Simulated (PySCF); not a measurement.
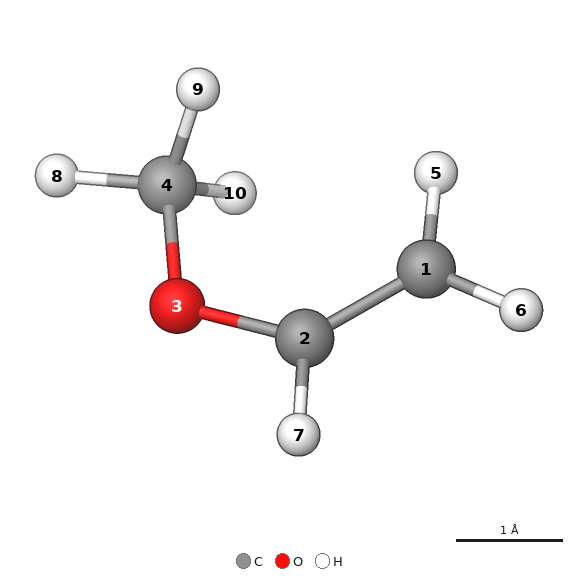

Computed geometry: PBE0-D3(BJ)/def2-SVP optimisation. No frequency run is at hand to confirm it as a minimum.

List the bonds and their lengths.

```tsv
bond	length (Å)	order
C1–C2	1.338	double
C1–H5	1.091	single
C1–H6	1.090	single
C2–O3	1.341	single
C2–H7	1.094	single
O3–C4	1.400	single
C4–H8	1.097	single
C4–H9	1.105	single
C4–H10	1.105	single
```

Cost: the PBE0-D3(BJ)/def2-SVP geometry optimisation behind this took 15 s of wall time on one thread of Intel Xeon Platinum 8559C. Shared host.
